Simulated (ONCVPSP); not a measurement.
# An ONCV potential for Cu, from input to tests

Do these settings give a usable potential? It is generated, then checked for transferability, scattering, ghosts and hardness.

Program: ONCVPSP 4.0.1.1 (patched build). Reference atom: PBE, scalar-relativistic, spherical and spin-unpolarised. All values are calculated.

### Step 1. Settings

Typed settings, in words:

```
element                 : copper (Cu, Z = 29)
type                    : optimised norm-conserving Vanderbilt (ONCV)
frozen core             : [Ne]
valence charge          : 19
reference configuration : 3s2 3p6 3d10 4s1
partial waves           : 3s+4s: rc 1.35 bohr, ncon 4, nbas 9, qcut 10.3 1/bohr, 2 projectors; 3p: rc 0.75 bohr, ncon 4, nbas 7, qcut 10.9 1/bohr, 2 projectors, debl 0.3 Ha; 3d: rc 1.45 bohr, ncon 4, nbas 8, qcut 9.4 1/bohr, 1 projector
local potential         : polynomial inside 0.70 bohr (lpopt 5, dvloc0 -1 Ha)
core correction         : Teter function, fcfact 4.75, rcfact 1.3
```

The nodes and maxima of the atom's own shells, from an earlier all-electron run, set the scale for the radii.

All-electron outer shells of the reference configuration (PBE, scalar-relativistic, ld1.x):

| shell | level (eV) | outermost node (bohr) | outermost maximum (bohr) |
| --- | --- | --- | --- |
| 2p | -916.98 | – | 0.16 |
| 3s | -114.70 | 0.29 | 0.61 |
| 3p | -72.14 | 0.26 | 0.62 |
| 3d | -5.04 | – | 0.60 |
| 4s | -4.61 | 0.89 | 2.27 |
| 4p | -0.70 | 0.97 | 3.65 |

### Step 2. Generation

Cu.dat reads:

```
# ATOM AND REFERENCE CONFIGURATION
# atsym  z   nc   nv     iexc    psfile
  Cu 29.00    3    4        4      upf
#
#   n    l    f
    1    0    2.00
    2    0    2.00
    2    1    6.00
    3    0    2.00
    3    1    6.00
    3    2   10.00
    4    0    1.00
#
# PSEUDOPOTENTIAL AND OPTIMIZATION
# lmax
    2
#
#   l,   rc,      ep,       ncon, nbas, qcut
    0    1.35    0.00    4    9   10.30
    1    0.75    0.00    4    7   10.90
    2    1.45    0.00    4    8    9.40
#
# LOCAL POTENTIAL
# lloc, lpopt,  rc(5),   dvloc0
    4    5    0.70   -1.00
#
# VANDERBILT-KLEINMAN-BYLANDER PROJECTORs
# l, nproj, debl
    0    2    1.00
    1    2    0.30
    2    1    0.40
#
# MODEL CORE CHARGE
# icmod, fcfact, rcfact
    3    4.75    1.30
#
# LOG DERIVATIVE ANALYSIS
# epsh1, epsh2, depsh
   -6.00    5.00    0.04
#
# OUTPUT GRID
# rlmax, drl
    6.00    0.01
#
# TEST CONFIGURATIONS
# ncnf
    4
# nvcnf
#   n    l    f
    4
    3    0    2.00
    3    1    6.00
    3    2   10.00
    4    0    0.00
#
    4
    3    0    2.00
    3    1    6.00
    3    2    9.00
    4    0    0.00
#
    4
    3    0    2.00
    3    1    6.00
    3    2    8.00
    4    0    0.00
#
    5
    3    0    2.00
    3    1    6.00
    3    2   10.00
    4    0    0.00
    4    1    1.00
#
```

The run is started by

```
$ oncvpsp.x < Cu.dat > Cu.out
```

Output in Cu.out (without the consistency checks and plot data):

```text
ONCVPSP  (Optimized Norm-Conservinng Vanderbilt PSeudopotential)
scalar-relativistic version 4.0.1.1, modified

#   n    l    f        energy (Ha)
    1    0    2.00    -3.2527452E+02
    2    0    2.00    -3.9045224E+01
    2    1    6.00    -3.3698282E+01
    3    0    2.00    -4.2152924E+00
    3    1    6.00    -2.6512387E+00
    3    2   10.00    -1.8516466E-01
    4    0    1.00    -1.6941097E-01

Reference configufation results
  iterations    31
  all-electron total energy (Ha)   -1.65484922D+03

Begin loop to  construct optimized pseudo wave functions
and semi-local pseudopoentials for all angular momenta

Calculating optimized projector #   1

 for l=   0

    Fraction of norm inside rc  0.975684
    Optimizing pswf for qcut=  10.31 a_B^-1,  ecut=  53.17 Ha
    Residual kinetic energy error=  7.10D-08 Ha

    Energy error per electron        Cutoff
         Ha          eV             Ha
         0.01000     0.27211       12.42
         0.00100     0.02721       27.87
         0.00010     0.00272       37.04
         0.00001     0.00027       43.06

Calculating optimized projector #   2

 for l=   0

    Fraction of norm inside rc  0.048643
    Optimizing pswf for qcut=  10.31 a_B^-1,  ecut=  53.17 Ha
    Residual kinetic energy error=  1.33D-07 Ha

    Energy error per electron        Cutoff
         Ha          eV             Ha
         0.01000     0.27211        8.71
         0.00100     0.02721       20.20
         0.00010     0.00272       34.44
         0.00001     0.00027       42.35

WARNING wellstate: negative energy specified for n= 4 l=  1
WARNING scattering state with energy  0.25000000
WARNING will be used for the first projector

   Wellstate for l =  1  n =  4
     eigenvalue =   0.2500
     asymptotic potential =   0.7500
     half-point radius =  3.6253

Calculating optimized projector #   1

 for l=   1

    Fraction of norm inside rc  0.561311
    Optimizing pswf for qcut=  10.91 a_B^-1,  ecut=  59.50 Ha
    Residual kinetic energy error=  1.74D-03 Ha

    Energy error per electron        Cutoff
         Ha          eV             Ha
         0.01000     0.27211       33.57
         0.00100     0.02721       99.92
         0.00010     0.00272      240.80
         0.00001     0.00027      282.81

Calculating optimized projector #   2

 for l=   1

    Fraction of norm inside rc  0.029806
    Optimizing pswf for qcut=  10.91 a_B^-1,  ecut=  59.50 Ha
    Residual kinetic energy error=  1.28D-04 Ha

    Energy error per electron        Cutoff
         Ha          eV             Ha
         0.01000     0.27211       24.50
         0.00100     0.02721       34.14
         0.00010     0.00272       64.42
         0.00001     0.00027      211.87

Calculating optimized projector #   1

 for l=   2

    Fraction of norm inside rc  0.801105
    Optimizing pswf for qcut=   9.40 a_B^-1,  ecut=  44.15 Ha
    Residual kinetic energy error=  2.79D-04 Ha

    Energy error per electron        Cutoff
         Ha          eV             Ha
         0.01000     0.27211       35.20
         0.00100     0.02721       41.02
         0.00010     0.00272       76.28
         0.00001     0.00027      150.40

Construct Vanderbilt / Kleinmman-Bylander projectors

B matrix Hermiticity error, ll=   0
   1   2    4.1661E-04

  Orthonormal projector coefficients  1.9809E+01  2.7939E+00

B matrix Hermiticity error, ll=   1
   1   2    3.5256E-04

  Orthonormal projector coefficients  1.5233E+01  4.8312E+00

Model core correction analysis
  based on d2Exc/dn_idn_j

d2excae - all-electron derivatives

   -4.338144D-02   -4.014180D-02   -2.757816D-02   -1.541291D-03
   -4.014198D-02   -3.848482D-02   -2.725529D-02   -1.864240D-03
   -2.757852D-02   -2.725551D-02   -2.460790D-02   -7.274296D-03
   -1.541147D-03   -1.863896D-03   -7.272240D-03   -3.482237D-02

d2excps - pseudofunction derivatives with no core correction

   -5.852302D-02   -4.329368D-02   -2.529465D-02   -2.483237D-03
   -4.329607D-02   -4.104252D-02   -2.732028D-02   -2.084081D-03
   -2.529472D-02   -2.732045D-02   -2.561597D-02   -7.019594D-03
   -2.483884D-03   -2.083757D-03   -7.017535D-03   -3.484136D-02

rms 2nd derivative error    4.101442E-03

rmatch, rhocmatch    0.3693   56.6446

Teter function model core charge with specified parameters

d2excps - pseudofunction derivatives with core correction

   -4.275076D-02   -3.919410D-02   -2.483210D-02   -1.703037D-03
   -3.919412D-02   -3.897044D-02   -2.704397D-02   -1.886898D-03
   -2.483223D-02   -2.704412D-02   -2.566124D-02   -6.994296D-03
   -1.702900D-03   -1.886561D-03   -6.992236D-03   -3.480282D-02

rms 2nd derivative error    1.087501E-03

Pseudoatom total energy -189.749534

Diagnostic tests using Vanderbilt-Kleinman-Bylander pseudopotentials
  1 or more projectors used as specified by nproj input data

   l    rcore       rmatch      e in        delta e   norm test  slope test

   0   1.3525947   1.3936624  -4.2152924   0.0000069   1.0002429   1.0002144
   0   1.3525947   1.3936624  -0.1694110   0.0000032   1.0000312   1.0000239

   1   0.7526024   0.7754530  -2.6512387  -0.0000824   1.0002238   1.0003176
   1   0.7526024   0.7754530   0.2500000   0.0000459   1.0005196   1.0005196

   2   1.4532604   1.4973846  -0.1851647  -0.0000029   0.9999990   1.0000056

 Testing for bound ghosts
   n   l    E NL Schr. Eq   E Basis Diag.   E Cutoff

   1   0       -4.215285       -4.215285    191.93
   2   0       -0.169408       -0.050833    191.93

   2   1       -2.651321       -2.642232    391.36

   3   2       -0.185168       -0.181776    122.33

 Testing for highly-localized positive-energy ghosts
       l    <radius>/rc     E Basis Diag.   E Cutoff

Test configuration 0

   n   l     f        eae           eps        diff
   1   0  2.0000 -325.27451999
   2   0  2.0000  -39.04522397
   2   1  6.0000  -33.69828223
   3   0  2.0000   -4.21529237   -4.21528546    6.91D-06
   3   1  6.0000   -2.65123870   -2.65132108   -8.24D-05
   3   2 10.0000   -0.18516466   -0.18516754   -2.87D-06
   4   0  1.0000   -0.16941097   -0.16940781    3.15D-06

    Total energies and differences
      AE_ref= -1.65484922D+03  AE_tst= -1.65484922D+03  dif=  0.00D+00
      PS_ref= -1.89749534D+02  PS_tst= -1.89749534D+02  dif= -7.39D-12
      PSP excitation error=  7.39D-12

Test configuration 1

   n   l     f        eae           eps        diff
   1   0  2.0000 -325.59186900
   2   0  2.0000  -39.35290449
   2   1  6.0000  -34.00678728
   3   0  2.0000   -4.53200588   -4.53189251    1.13D-04
   3   1  6.0000   -2.96913099   -2.96845551    6.75D-04
   3   2 10.0000   -0.50194273   -0.50221345   -2.71D-04

    Total energies and differences
      AE_ref= -1.65484922D+03  AE_tst= -1.65454971D+03  dif=  3.00D-01
      PS_ref= -1.89749534D+02  PS_tst= -1.89450265D+02  dif=  2.99D-01
      PSP excitation error=  2.44D-04

Test configuration 2

   n   l     f        eae           eps        diff
   1   0  2.0000 -326.21755518
   2   0  2.0000  -39.99094519
   2   1  6.0000  -34.64342349
   3   0  2.0000   -5.15541721   -5.15974106   -4.32D-03
   3   1  6.0000   -3.58743895   -3.59125981   -3.82D-03
   3   2  9.0000   -1.08881248   -1.08996278   -1.15D-03

    Total energies and differences
      AE_ref= -1.65484922D+03  AE_tst= -1.65376575D+03  dif=  1.08D+00
      PS_ref= -1.89749534D+02  PS_tst= -1.88665340D+02  dif=  1.08D+00
      PSP excitation error= -7.26D-04

Test configuration 3

psatom: WARNING lschvkbb convergence error n,l,iter=   3   2   3
ea(ii),et,emin,emax -1.851675E-01 -2.036843E-01 -2.036843E-01 -2.036843E-01
run_config: WARNING for fully non-local PS atom, stg. 1
 WARNING no output for configuration 4

Test configuration 4

   n   l     f        eae           eps        diff
   1   0  2.0000 -325.35257577
   2   0  2.0000  -39.11764987
   2   1  6.0000  -33.77112875
   3   0  2.0000   -4.29346797   -4.29367963   -2.12D-04
   3   1  6.0000   -2.73003682   -2.72982449    2.12D-04
   3   2 10.0000   -0.26287165   -0.26311207   -2.40D-04
   4   1  1.0000   -0.06302347   -0.06296814    5.53D-05

    Total energies and differences
      AE_ref= -1.65484922D+03  AE_tst= -1.65469714D+03  dif=  1.52D-01
      PS_ref= -1.89749534D+02  PS_tst= -1.89597550D+02  dif=  1.52D-01
      PSP excitation error=  9.80D-05
```

Run time: 4.9 s. Hardware: 1 thread of Neoverse-N1, shared host.

The projector energies used in the p channel were -2.651, 0.250 Ha; the program set a typed value aside.

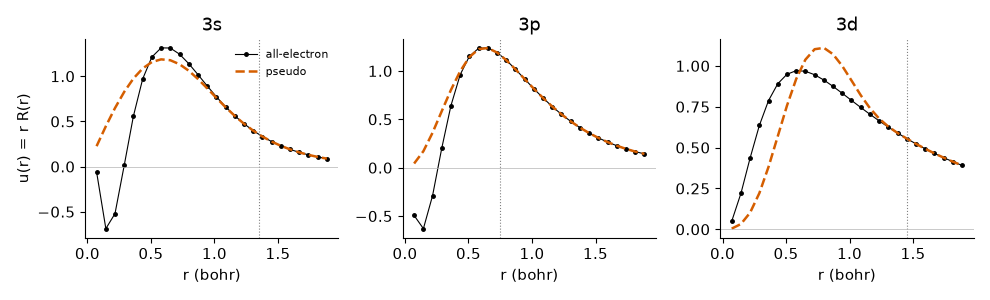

Bound waves of the atom and their pseudo partners (3s, 3p, 3d), with the matching radii dotted. The curves join 26 sampled radii, too few to resolve the innermost nodes.

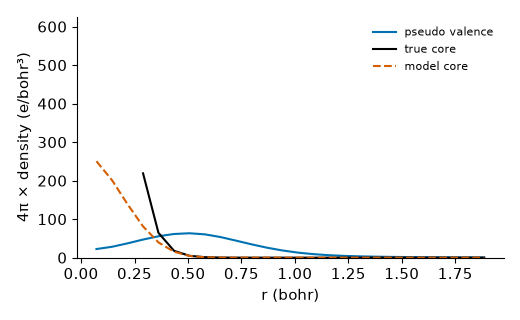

Valence density, true core and model core. The true core is left out near the nucleus, where the program caps it.

### Step 3. The configuration tests of the same run

1 test gave no usable energy difference (3s2 3p6 3d8 4s0).

Energies count from the reference configuration 3s2 3p6 3d10 4s1; the error is all-electron less pseudo.

| valence configuration | charge | ΔE all-electron (eV) | error AE − PS (meV) |
| --- | --- | --- | --- |
| 3s2 3p6 3d10 4s0 | +1 | 8.150 | +6.6 |
| 3s2 3p6 3d9 4s0 | +2 | 29.483 | -20 |
| 3s2 3p6 3d10 4s0 4p1 | 0 | 4.138 | +2.7 |

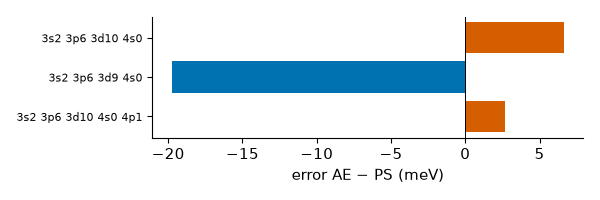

Error of the potential in each test configuration.

### Step 4. Does it scatter like the atom?

Taken from the files of the generation run. The phase is arctan(r·R′/R) of the radial function R, unwrapped, with energies in Ha. A pole is an energy at which the radial function vanishes at the test radius. The pseudo phase is shifted by a multiple of π to meet the all-electron one at the reference energy. Levels narrower than the energy grid can be missing from the poles. The last column is the largest difference on the grid between −0.5 and +0.5 Ha.

| channel | radius (bohr) | reference (Ha) | poles AE | poles PS | window around the reference with phases within 0.05 rad (Ha) | largest difference near zero (rad) |
| --- | --- | --- | --- | --- | --- | --- |
| s | 1.37 | -0.17 | -3.90 | -3.90 | the whole range | 0.000 |
| p | 0.76 | -2.65 | none | none | the whole range | 0.000 |
| d | 1.47 | -0.19 | 0.34 | 0.37 | below 1.2 | 0.014 |

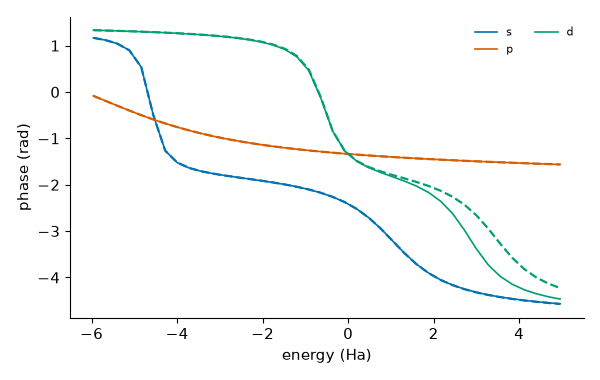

All-electron (solid) and pseudo (dashed) phases against energy.

### Step 5. Plane-wave cutoff and ghosts

Read off the output, the cutoffs (Ha) at which the residual kinetic energy of the hardest occupied pseudo-wave falls to 1 and 0.1 mHa per electron: 100 Ha and 241 Ha.

The program's own ghost test: no bound ghost flagged; no localised positive-energy state flagged.

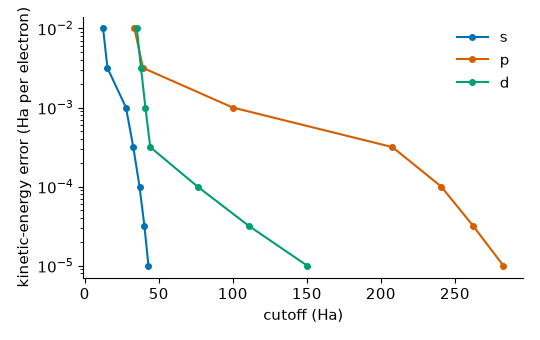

Convergence profile of the first projector's wave in each channel.

### Step 6. Outcome

| quantity | value |
| --- | --- |
| cutoffs for 1 and 0.1 mHa per electron, occupied waves | 100 Ha and 241 Ha |
| bound ghosts | none found |
| GHOST(+) flags | none at low energy |
| largest test error (AE − PS) | -20 meV, for 3s2 3p6 3d9 4s0 (1 test unsolved) |
| largest phase difference near zero energy, channels read | 0.014 rad |
| rms error of d²Exc/dn², without and with the model core | 4.10 and 1.09 mHa |
| projector energies reset by the program | p: -2.651, 0.250 Ha |

What this shows: The worst unpolarised test, 3s2 3p6 3d9 4s0, is off by 20 meV on 29.5 eV; by total energies transferability rates as good where solved. Of the tests 1 gave no usable energy difference, which is a warning in itself. By its cutoff, 100 Ha for the looser tolerance, it is very hard. At the looser tolerance the 3p wave is the slowest; 3d needs 41 Ha. No bound ghost shows below the valence levels. Near zero energy the phases of the channels with partial waves agree within 0.014 rad.
